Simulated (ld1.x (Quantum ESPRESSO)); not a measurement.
# Pseudopotential generation for Os: ultrasoft, PBEsol

Aim: build the potential from the settings below, then test how well it stands in for the atom: other configurations, scattering, ghost states and the plane-wave cutoff that it needs.

Program: ld1.x (Quantum ESPRESSO) 7.5. Reference atom: PBEsol, scalar-relativistic, spherical and spin-unpolarised. All values are calculated.

### Step 1. The atom and the settings

Typed settings, in words:

```
element                 : osmium (Os, Z = 76)
type                    : ultrasoft
frozen core             : [Kr] 4d10
valence charge          : 30
reference configuration : 4f14 5s2 5p6 5d6 6s2 6p0
partial waves           : 5s (bound): rcut 1.30, rcutus 1.65 bohr; 6s (bound): rcut 1.30, rcutus 1.65 bohr; 5p (bound): rcut 1.65, rcutus 1.80 bohr; 6p (bound, empty): rcut 1.65, rcutus 1.80 bohr; 5d (bound): rcut 1.45, rcutus 1.55 bohr; 5d channel at 0.4 Ry: rcut 1.45, rcutus 1.55 bohr; 4f (bound): rcut 0.80, rcutus 0.95 bohr; 4f channel at -1.85 Ry: rcut 0.80, rcutus 0.95 bohr
local potential         : all-electron potential smoothed inside 1.05 bohr (lloc = -1)
core correction         : Bessel-smoothed model core inside 0.60 bohr
augmentation charge     : PSQ, radius 0.60 bohr
```

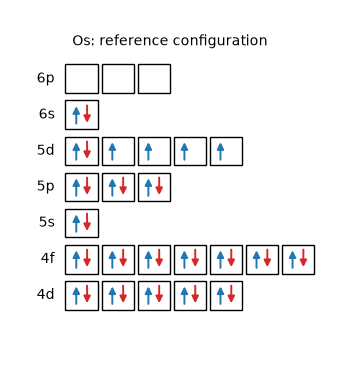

The outer shells as boxes. The arrows follow Hund's rule for the drawing; the calculation itself is spin-unpolarised.

### Step 2. The generation run

File Os.in:

```
 &input
   title='Os', zed=76., rel=1, dft='PBESOL', iswitch=3,
   config='[Xe] 4f14 5d6 6s2 6p0',
   nld=4, rlderiv=1.95, eminld=-9.0, emaxld=5.0, deld=0.04
 /
 &inputp
   pseudotype=3, tm=.true., lloc=-1, rcloc=1.05,
   nlcc=.true., new_core_ps=.true., rcore=0.60,
   which_augfun='PSQ', rmatch_augfun=0.60,
   file_pseudopw='Os.UPF', file_wfcaegen='ae.wfc', file_wfcncgen='nc.wfc', file_beta='beta', file_chi='chi', file_wfcusgen='us.wfc'
 /
8
5S  1  0   2.00   0.00  1.30  1.65  0.0
6S  2  0   2.00   0.00  1.30  1.65  0.0
5P  2  1   6.00   0.00  1.65  1.80  0.0
6P  3  1   0.00   0.00  1.65  1.80  0.0
5D  3  2   6.00   0.00  1.45  1.55  0.0
5D  3  2   0.00   0.40  1.45  1.55  0.0
4F  4  3  14.00   0.00  0.80  0.95  0.0
4F  4  3   0.00  -1.85  0.80  0.95  0.0
 &test
   configts(1)='4f14 5s2 5p6 5d6 6s2 6p0'
 /
```

Command:

```sh
$ ld1.x < Os.in > Os.out
```

Output in Os.out (without the banner and most projector matrices):

```text
     Program LD1 v.7.5
     --------------------------- All-electron run ----------------------------

     Os
     scalar relativistic calculation

     atomic number is 76.00
     dft =PBESOL   lsd =0 sic =0 latt =0  beta=0.20 tr2=1.0E-14
     Exchange-correlation= PBESOL
                           (   1   4  10   8   0   0   0)
     mesh =1275 r(mesh) =  98.91557 a.u. xmin = -7.00 dx = 0.01250
     1 Ry =  13.60569312 eV, c = 137.03599908

     n l     nl                  e(Ry)          e(Ha)          e(eV)
     1 0     1S 1( 2.00)     -5428.1758     -2714.0879    -73854.0935
     2 0     2S 1( 2.00)      -945.3856      -472.6928    -12862.6268
     2 1     2P 1( 6.00)      -823.2099      -411.6050    -11200.3415
     3 0     3S 1( 2.00)      -219.9895      -109.9948     -2993.1102
     3 1     3P 1( 6.00)      -184.1242       -92.0621     -2505.1369
     4 0     4S 1( 2.00)       -46.4009       -23.2004      -631.3158
     4 1     4P 1( 6.00)       -34.6380       -17.3190      -471.2743
     3 2     3D 1(10.00)      -144.0654       -72.0327     -1960.1092
     5 0     5S 1( 2.00)        -6.7323        -3.3662       -91.5981
     5 1     5P 1( 6.00)        -3.7382        -1.8691       -50.8611
     4 2     4D 1(10.00)       -20.0430       -10.0215      -272.6991
     4 3     4F 1(14.00)        -3.8235        -1.9118       -52.0217
     5 2     5D 1( 6.00)        -0.4620        -0.2310        -6.2855
     6 0     6S 1( 2.00)        -0.4548        -0.2274        -6.1873
     6 1     6P 1( 0.00)        -0.0906        -0.0453        -1.2329

     final scf error:  2.9E-16 reached in  29 iterations

     Etot =  -34497.821360 Ry,  -17248.910680 Ha, -469366.770842 eV

     Ekin =   38242.691081 Ry,   19121.345541 Ha,  520318.319048 eV
     Encl =  -85517.352213 Ry,  -42758.676107 Ha,-1163522.850902 eV
     Eh   =   13443.271206 Ry,    6721.635603 Ha,  182905.022594 eV
     Exc  =    -666.431434 Ry,    -333.215717 Ha,   -9067.261582 eV

     normalization and overlap integrals

     s(1S/1S) =  1.000000  <r> =   0.0177  <r2> =    0.0004  r(max) =   0.0110
     s(2S/2S) =  1.000000  <r> =   0.0749  <r2> =    0.0066  r(max) =   0.0636
     s(2P/2P) =  1.000000  <r> =   0.0673  <r2> =    0.0055  r(max) =   0.0520
     s(3S/3S) =  1.000000  <r> =   0.1939  <r2> =    0.0430  r(max) =   0.1794
     s(3P/3P) =  1.000000  <r> =   0.1946  <r2> =    0.0439  r(max) =   0.1772
     s(4S/4S) =  1.000000  <r> =   0.4319  <r2> =    0.2106  r(max) =   0.4042
     s(4P/4P) =  1.000000  <r> =   0.4596  <r2> =    0.2402  r(max) =   0.4250
     s(3D/3D) =  1.000000  <r> =   0.1762  <r2> =    0.0364  r(max) =   0.1450
     s(5S/5S) =  1.000000  <r> =   1.0056  <r2> =    1.1355  r(max) =   0.9110
     s(5P/5P) =  1.000000  <r> =   1.1694  <r2> =    1.5497  r(max) =   1.0323
     s(4D/4D) =  1.000000  <r> =   0.4891  <r2> =    0.2769  r(max) =   0.4357
     s(4F/4F) =  1.000000  <r> =   0.5566  <r2> =    0.3823  r(max) =   0.4042
     s(5D/5D) =  1.000000  <r> =   1.8164  <r2> =    3.9945  r(max) =   1.3590
     s(6S/6S) =  1.000000  <r> =   2.9655  <r2> =   10.0668  r(max) =   2.4763
     s(6P/6P) =  1.000000  <r> =   4.6432  <r2> =   25.6773  r(max) =   3.5140

     ------------------------ End of All-electron run ------------------------

     --------------------- Generating US pseudopotential ---------------------

      Generating local potential from pseudized AE potential:
      Matching radius rcloc =   1.0500

      Local pseudo, rcloc= 1.045 Estimated cut-off energy=    22.82 Ry

      Computing core charge for nlcc:

       r > 0.60 : true rho core
      Core charge pseudized with two Bessel functions
      Integrated core pseudo-charge :  27.69
      Wfc-us  5S rcutus= 1.639  Estimated cut-off energy=    20.75 Ry
      Wfc-us  6S rcutus= 1.639  Estimated cut-off energy=    41.76 Ry
      Wfc-us  5P rcutus= 1.812  Estimated cut-off energy=    26.05 Ry
      Wfc-us  6P rcutus= 1.812  Estimated cut-off energy=    47.77 Ry
      Wfc-us  5D rcutus= 1.559  Estimated cut-off energy=    46.36 Ry
      Wfc-us  5D rcutus= 1.559  Estimated cut-off energy=    48.39 Ry
      Wfc-us  4F rcutus= 0.946  Estimated cut-off energy=   180.12 Ry
      Wfc-us  4F rcutus= 0.946  Estimated cut-off energy=   232.87 Ry

     Q pseudized with Bessel functions
     Expected ecutrho=    1498.5522 due to l1=  3   l2=  3

     ------------------- End of pseudopotential generation -------------------

     [... the all-electron block is printed once more ...]


     Computing logarithmic derivative in   1.94068
     Computing logarithmic derivative in   1.94068
     Computing the partial wave expansion
     R is outside the sphere for l=    0 j= 0.00
     R is outside the sphere for l=    0 j= 0.00
     R is outside the sphere for l=    1 j= 0.00
     R is outside the sphere for l=    1 j= 0.00
     R is outside the sphere for l=    2 j= 0.00
     R is outside the sphere for l=    2 j= 0.00
     R is outside the sphere for l=    3 j= 0.00
     R is outside the sphere for l=    3 j= 0.00

     ---------------------- Testing the pseudopotential ----------------------

     Os
     scalar relativistic calculation

     atomic number is 76.00   valence charge is 30.00
     dft =PBESOL   lsd =0 sic =0 latt =0  beta=0.20 tr2=1.0E-14
     mesh =1275 r(mesh) =  98.91557 xmin = -7.00 dx = 0.01250

     n l     nl             e AE (Ry)        e PS (Ry)    De AE-PS (Ry)
     4 3     4F   1(14.00)       -3.82352       -3.82332       -0.00020
     1 0     5S   1( 2.00)       -6.73233       -6.73227       -0.00006
     2 1     5P   1( 6.00)       -3.73822       -3.73819       -0.00004
     3 2     5D   1( 6.00)       -0.46198       -0.46195       -0.00003
     2 0     6S   1( 2.00)       -0.45476       -0.45474       -0.00001
     3 1     6P   1( 0.00)       -0.09062       -0.09061       -0.00000

     eps = 9.0E-15  iter = 10

     Etot =  -34497.821360 Ry,  -17248.910680 Ha, -469366.770842 eV
     Etotps = -1045.625522 Ry,    -522.812761 Ha,  -14226.459978 eV

     Ekin =     250.658200 Ry,     125.329100 Ha,    3410.378554 eV
     Encl =   -2189.782487 Ry,   -1094.891244 Ha,  -29793.508530 eV
     Ehrt =     829.488177 Ry,     414.744088 Ha,   11285.761580 eV
     Ecxc =    -234.796545 Ry,    -117.398272 Ha,   -3194.569734 eV
     (Ecc =    -134.054089 Ry,     -67.027044 Ha,   -1823.898794 eV)
     Epseu=     298.807133 Ry,     149.403566 Ha,    4065.478150 eV

     ---------------------- End of pseudopotential test ----------------------
```

It took 8.7 s on 1 thread, shared host. This counts the later configuration tests of the new file too.

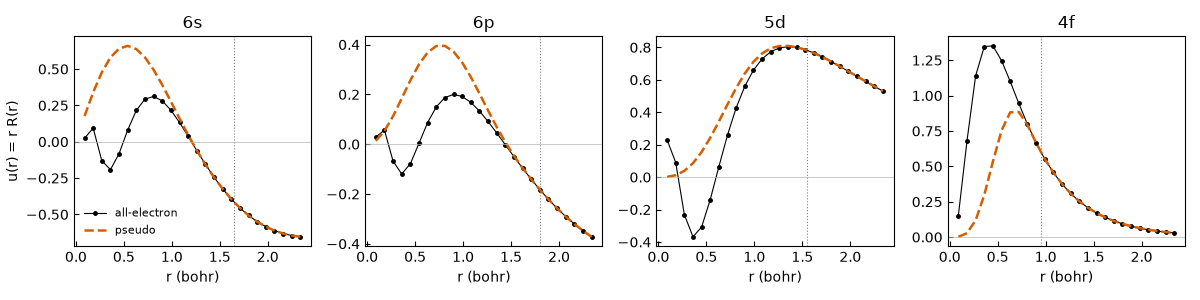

All-electron and pseudo partial waves (6s, 6p, 5d, 4f), with the matching radii dotted. The curves join 26 sampled radii, too few to resolve the innermost nodes.

### Step 3. Testing the new file in other configurations

File Os.test.in:

```
 &input
   title='Os', zed=76., rel=1, dft='PBESOL', iswitch=2,
   config='[Xe] 4f14 5d6 6s2 6p0'
 /
 &test
   file_pseudo='Os.UPF', nconf=8,
   configts(1)='4f14 5s2 5p6 5d6 6s2 6p0',
   configts(2)='4f14 5s2 5p6 5d6 6s1 6p0',
   configts(3)='4f14 5s2 5p6 5d6 6s0 6p0',
   configts(4)='4f14 5s2 5p6 5d5 6s0 6p0',
   configts(5)='4f14 5s1 5p6 5d6 6s2 6p0',
   configts(6)='4f14 5s2 5p6 5d6.5 6s1.5 6p0',
   configts(7)='4f14 5s2 5p6 5d7 6s1 6p0',
   configts(8)='4f13 5s2 5p6 5d6 6s2 6p0'
 /
```

Command:

```sh
$ ld1.x < Os.test.in > Os.test.out
```

Os.test.out, the pseudopotential blocks, each with the warnings that came before it:

```text
     ---------------------- Testing the pseudopotential ----------------------

     Os
     scalar relativistic calculation

     atomic number is 76.00   valence charge is 30.00
     dft =PBESOL   lsd =0 sic =0 latt =0  beta=0.20 tr2=1.0E-14
     mesh =1275 r(mesh) =  98.91557 xmin = -7.00 dx = 0.01250

     n l     nl             e AE (Ry)        e PS (Ry)    De AE-PS (Ry)
     4 3     4F   1(14.00)       -3.82352       -3.82332       -0.00020
     1 0     5S   1( 2.00)       -6.73233       -6.73227       -0.00006
     2 1     5P   1( 6.00)       -3.73822       -3.73819       -0.00004
     3 2     5D   1( 6.00)       -0.46198       -0.46195       -0.00003
     2 0     6S   1( 2.00)       -0.45476       -0.45474       -0.00001
     3 1     6P   1( 0.00)       -0.09062       -0.09061       -0.00000

     eps = 1.9E-15  iter = 11

     Etot =  -34497.821361 Ry,  -17248.910680 Ha, -469366.770844 eV
     Etotps = -1045.625523 Ry,    -522.812762 Ha,  -14226.459994 eV

     Ekin =     250.658199 Ry,     125.329099 Ha,    3410.378533 eV
     Encl =   -2189.782487 Ry,   -1094.891243 Ha,  -29793.508521 eV
     Ehrt =     829.488177 Ry,     414.744088 Ha,   11285.761585 eV
     Ecxc =    -234.796545 Ry,    -117.398272 Ha,   -3194.569732 eV
     (Ecc =    -134.054089 Ry,     -67.027044 Ha,   -1823.898794 eV)
     Epseu=     298.807132 Ry,     149.403566 Ha,    4065.478142 eV

     ---------------------- End of pseudopotential test ----------------------

     ---------------------- Testing the pseudopotential ----------------------

     Os
     [...]
     n l     nl             e AE (Ry)        e PS (Ry)    De AE-PS (Ry)
     4 3     4F   1(14.00)       -4.41502       -4.41720        0.00218
     1 0     5S   1( 2.00)       -7.32502       -7.32582        0.00080
     2 1     5P   1( 6.00)       -4.33293       -4.33391        0.00098
     3 2     5D   1( 6.00)       -1.04243       -1.04239       -0.00004
     2 0     6S   1( 1.00)       -0.96931       -0.96940        0.00009
     3 1     6P   1( 0.00)       -0.51879       -0.51890        0.00012

     eps = 6.2E-15  iter = 14

     Etot =  -34497.114030 Ry,  -17248.557015 Ha, -469357.147125 eV
     Etotps = -1044.917904 Ry,    -522.458952 Ha,  -14216.832340 eV
     dEtot_ae =       0.707330 Ry
     dEtot_ps =       0.707620 Ry,   Delta E=      -0.000289 Ry

     [...]
     ---------------------- End of pseudopotential test ----------------------

     ---------------------- Testing the pseudopotential ----------------------

     Os
     [...]
     n l     nl             e AE (Ry)        e PS (Ry)    De AE-PS (Ry)
     4 3     4F   1(14.00)       -5.08370       -5.08834        0.00463
     1 0     5S   1( 2.00)       -7.99351       -7.99520        0.00169
     2 1     5P   1( 6.00)       -5.00198       -5.00407        0.00209
     3 2     5D   1( 6.00)       -1.68717       -1.68709       -0.00008
     2 0     6S   1( 0.00)       -1.52758       -1.52785        0.00027
     3 1     6P   1( 0.00)       -1.00186       -1.00239        0.00054

     eps = 5.5E-15  iter = 14

     Etot =  -34495.868979 Ry,  -17247.934490 Ha, -469340.207344 eV
     Etotps = -1043.672273 Ry,    -521.836137 Ha,  -14199.884673 eV
     dEtot_ae =       1.952381 Ry
     dEtot_ps =       1.953250 Ry,   Delta E=      -0.000869 Ry

     [...]
     ---------------------- End of pseudopotential test ----------------------

     ---------------------- Testing the pseudopotential ----------------------

     Os
     [...]
     n l     nl             e AE (Ry)        e PS (Ry)    De AE-PS (Ry)
     4 3     4F   1(14.00)       -6.09290       -6.08875       -0.00415
     1 0     5S   1( 2.00)       -8.98740       -8.98603       -0.00137
     2 1     5P   1( 6.00)       -5.97622       -5.97566       -0.00056
     3 2     5D   1( 5.00)       -2.57362       -2.57290       -0.00071
     2 0     6S   1( 0.00)       -2.23323       -2.23323       -0.00000
     3 1     6P   1( 0.00)       -1.61084       -1.61288        0.00204

     eps = 5.1E-15  iter = 15

     Etot =  -34493.746456 Ry,  -17246.873228 Ha, -469311.328938 eV
     Etotps = -1041.549752 Ry,    -520.774876 Ha,  -14171.006300 eV
     dEtot_ae =       4.074905 Ry
     dEtot_ps =       4.075771 Ry,   Delta E=      -0.000866 Ry

     [...]
     ---------------------- End of pseudopotential test ----------------------

     Warning: n=4, l=3 expected 0 nodes, found 1
     ---------------------- Testing the pseudopotential ----------------------

     Os
     [...]
     n l     nl             e AE (Ry)        e PS (Ry)    De AE-PS (Ry)
     4 3     4F   1(14.00)       -4.94832       -4.93398       -0.01434  !
     1 0     5S   1( 1.00)       -7.75441       -7.75119       -0.00322
     2 1     5P   1( 6.00)       -4.70851       -4.70978        0.00127
     3 2     5D   1( 6.00)       -1.28356       -1.28109       -0.00247
     2 0     6S   1( 2.00)       -1.06516       -1.06576        0.00061
     3 1     6P   1( 0.00)       -0.57152       -0.57276        0.00124

     eps = 4.3E-15  iter = 16

     Etot =  -34490.597343 Ry,  -17245.298672 Ha, -469268.483078 eV
     Etotps = -1038.397768 Ry,    -519.198884 Ha,  -14128.121373 eV
     dEtot_ae =       7.224018 Ry
     dEtot_ps =       7.227755 Ry,   Delta E=      -0.003738 Ry

     [...]
     ---------------------- End of pseudopotential test ----------------------

     ---------------------- Testing the pseudopotential ----------------------

     Os
     [...]
     n l     nl             e AE (Ry)        e PS (Ry)    De AE-PS (Ry)
     4 3     4F   1(14.00)       -3.73066       -3.73344        0.00278
     1 0     5S   1( 2.00)       -6.64252       -6.64337        0.00085
     2 1     5P   1( 6.00)       -3.65427       -3.65510        0.00083
     3 2     5D   1( 6.50)       -0.40277       -0.40278        0.00002
     2 0     6S   1( 1.50)       -0.42757       -0.42760        0.00002
     3 1     6P   1( 0.00)       -0.07941       -0.07942        0.00002

     eps = 6.1E-15  iter = 12

     Etot =  -34497.816992 Ry,  -17248.908496 Ha, -469366.711412 eV
     Etotps = -1045.621007 Ry,    -522.810504 Ha,  -14226.398551 eV
     dEtot_ae =       0.004368 Ry
     dEtot_ps =       0.004516 Ry,   Delta E=      -0.000148 Ry

     [...]
     ---------------------- End of pseudopotential test ----------------------

     ---------------------- Testing the pseudopotential ----------------------

     Os
     [...]
     n l     nl             e AE (Ry)        e PS (Ry)    De AE-PS (Ry)
     4 3     4F   1(14.00)       -3.64451       -3.64985        0.00535  !
     1 0     5S   1( 2.00)       -6.55876       -6.56037        0.00162
     2 1     5P   1( 6.00)       -3.57578       -3.57732        0.00154
     3 2     5D   1( 7.00)       -0.34776       -0.34783        0.00007
     2 0     6S   1( 1.00)       -0.40180       -0.40185        0.00005
     3 1     6P   1( 0.00)       -0.06900       -0.06904        0.00004

     eps = 8.6E-15  iter = 12

     Etot =  -34497.797311 Ry,  -17248.898656 Ha, -469366.443638 eV
     Etotps = -1045.601178 Ry,    -522.800589 Ha,  -14226.128760 eV
     dEtot_ae =       0.024049 Ry
     dEtot_ps =       0.024345 Ry,   Delta E=      -0.000296 Ry

     [...]
     ---------------------- End of pseudopotential test ----------------------

     ---------------------- Testing the pseudopotential ----------------------

     Os
     [...]
     n l     nl             e AE (Ry)        e PS (Ry)    De AE-PS (Ry)
     4 3     4F   1(13.00)       -5.41100       -5.35745       -0.05355  !
     1 0     5S   1( 2.00)       -7.86458       -7.83924       -0.02534  !
     2 1     5P   1( 6.00)       -4.77573       -4.77485       -0.00087
     3 2     5D   1( 6.00)       -1.29741       -1.28814       -0.00927  !
     2 0     6S   1( 2.00)       -1.06585       -1.06720        0.00135
     3 1     6P   1( 0.00)       -0.57203       -0.57350        0.00147

     eps = 8.6E-15  iter = 16

     Etot =  -34493.219750 Ry,  -17246.609875 Ha, -469304.162741 eV
     Etotps = -1041.048470 Ry,    -520.524235 Ha,  -14164.186011 eV
     dEtot_ae =       4.601611 Ry
     dEtot_ps =       4.577053 Ry,   Delta E=       0.024557 Ry

     [...]
     ---------------------- End of pseudopotential test ----------------------
```

Energies count from the reference configuration 4f14 5s2 5p6 5d6 6s2 6p0; the error is all-electron less pseudo. A star marks tests that logged a warning.

| valence configuration | charge | ΔE all-electron (eV) | error AE − PS (meV) |
| --- | --- | --- | --- |
| 4f14 5s2 5p6 5d6 6s1 6p0 | +1 | 9.624 | -3.9 |
| 4f14 5s2 5p6 5d6 6s0 6p0 | +2 | 26.563 | -12 |
| 4f14 5s2 5p6 5d5 6s0 6p0 | +3 | 55.442 | -12 |
| 4f14 5s1 5p6 5d6 6s2 6p0 * | +1 | 98.288 | -51 |
| 4f14 5s2 5p6 5d6.5 6s1.5 6p0 | 0 | 0.059 | -2.0 |
| 4f14 5s2 5p6 5d7 6s1 6p0 | 0 | 0.327 | -4.0 |
| 4f13 5s2 5p6 5d6 6s2 6p0 | +1 | 62.608 | +334 |

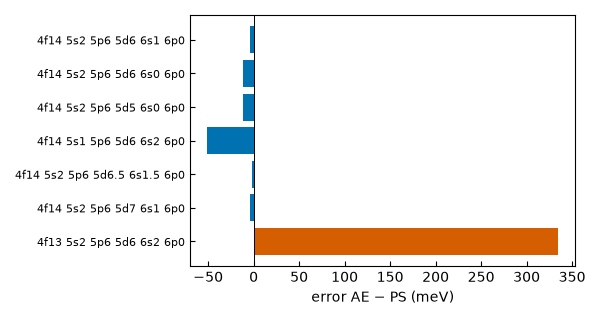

Error of the potential in each test configuration.

### Step 4. Logarithmic derivatives

Taken from the files of the generation run. The phase is arctan(r·u′/u) with u = r·R, unwrapped, with energies in Ry. A pole is an energy at which the radial function vanishes at the test radius. The pseudo phase is shifted by a multiple of π to meet the all-electron one at the reference energy. Levels narrower than the energy grid can be missing from the poles. Left out: p, where the overlap operator is not positive , so their phases aren't trusted. The last column is the largest difference on the grid between −1 and +1 Ry.

```tsv
channel	radius (bohr)	reference (Ry)	poles AE	poles PS	window around the reference with phases within 0.05 rad (Ry)	largest difference near zero (rad)
s	1.94	-0.45	-6.48	-6.48	the whole range	0.001
d	1.94	-0.46	1.43	1.43	the whole range	0.000
f	1.94	-3.82	-3.80	-3.80	the whole range	0.000
```

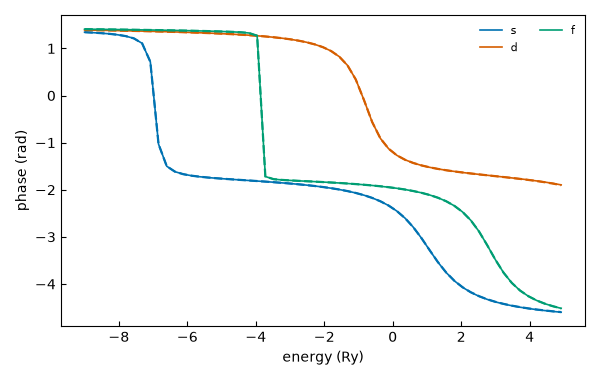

Phases by channel: all-electron solid, pseudo dashed.

### Step 5. Plane-wave convergence, by spherical Bessel functions

A separate test, outside the generator: the pseudo-atom's Hamiltonian at the reference potential is diagonalised in spherical Bessel functions j_l(qr) that vanish at 20 bohr, with q² up to the cutoff.

No cutoffs are read. The overlap operator is not positive in p (lowest eigenvalue -0.147), so the test is not defined there. Ghost test: ghost state, bound below the all-electron valence or empty levels of the same l: s at -180.5 eV (p not tested).

### Step 6. Outcome

| quantity | value |
| --- | --- |
| cutoffs | not determined |
| bound ghosts | s at -180.54 eV |
| largest test error (AE − PS) | +334 meV, for 4f13 5s2 5p6 5d6 6s2 6p0 |
| largest phase difference near zero energy, channels read | 0.001 rad |
| lowest eigenvalue of the overlap (Bessel basis) | -0.147 (p) |
| density cutoff estimated by the generator | 1499 Ry |

What this shows: A bound ghost (s) makes it unfit for use: electrons can fall into a state that the atom doesn't have. The overlap operator is not positive definite in p, so a plane-wave run would break down once the basis is large enough. By total energies transferability is poor: the largest error is 334 meV on 62.6 eV, for 4f13 5s2 5p6 5d6 6s2 6p0. That test lies far up in energy; among those under 40 eV, nearer to bonding, the largest error is 12 meV. No cutoffs are read. Near zero energy the phases of the channels with partial waves that could be evaluated agree within 0.001 rad. These are tests on the free atom; a crystal test is still owed.
